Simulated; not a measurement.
# Electrostatic potential of O/Cu(100)

A slab of O/Cu(100) between vacuum on both sides (PBE, 6 × 6 k-points in the plane). The curve is the electrostatic potential energy of an electron, averaged over planes parallel to the surface; zero is the Fermi level.

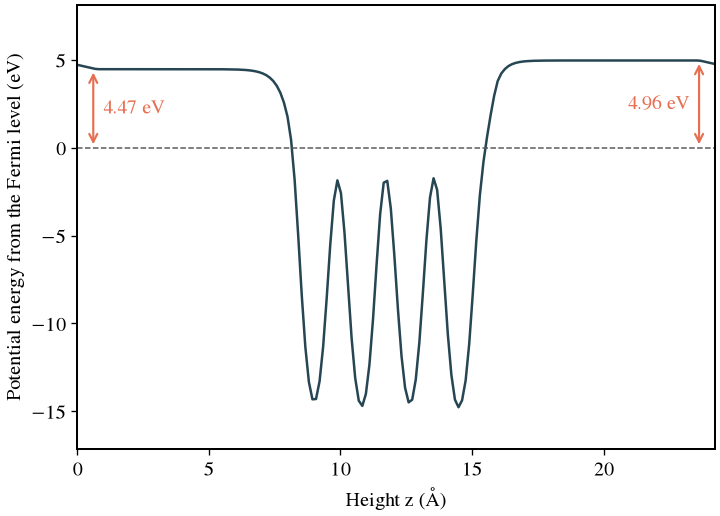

Away from the slab the potential is flat, and its height above the Fermi level is the work function: 4.96 eV on the upper face and 4.47 eV on the lower one. The difference of 0.49 eV is the step that the slab's dipole makes between its two sides. The kink at the cell's edge is the counter-step of the dipole correction. There is one O atom to 26.1 Å² of surface. O sits on the upper face alone, in hollows; whether it would rather sit elsewhere isn't told here. The lower face is bare. Near the atoms the curve depends on how their cores are smoothed; only its flat parts count here. With so few layers the work function can still change by about a tenth of an eV as the slab grows.

Unless a measurement is named, the values are calculated.

Run time: 2.9 min on 4 threads of Arm Neoverse V2, shared host (relaxation of atoms and DOS, PBE, Cu16O, 17 atoms, k-mesh 6×6×1, cutoff 420 eV).
